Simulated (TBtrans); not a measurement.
# What passes: hexatrienedithiol between two carbon chains

The transmission of hexatrienedithiol between two carbon chains, at zero bias (PBE in SIESTA and TBtrans, DZP basis). The grey steps count the channels that the perfect lead has open at each energy, the most that could pass. Both spins are treated alike.

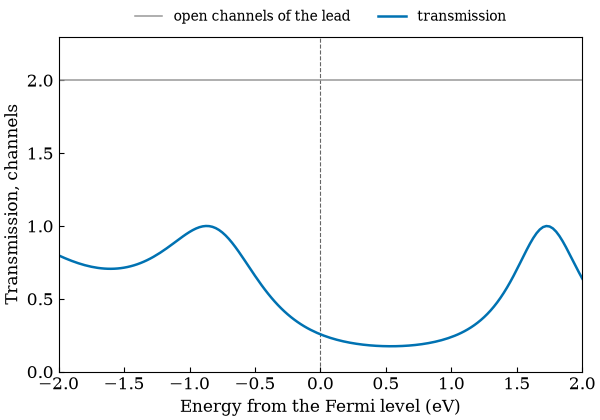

At the Fermi level the lead offers two channels for each spin, of which 0.257 gets through. That makes a conductance of 0.257 G₀ (G₀ = 2e²/h). Within this window the smallest share passes near 0.5 eV: 0.17 of two channels. Semilocal functionals put molecular levels too close to the Fermi level, which as a rule makes such conductances too large.

Unless a measurement is named, the values are calculated.

Measured cost: 5.6 s on 2 MPI ranks of Intel Xeon Platinum 8488C (Sapphire Rapids), shared host (TBtrans, transmission, PBE, H3C11S, 30 atoms, k-mesh 1×1×2, basis DZP, transverse mesh 1×1). The earlier runs whose files it reads are not counted.
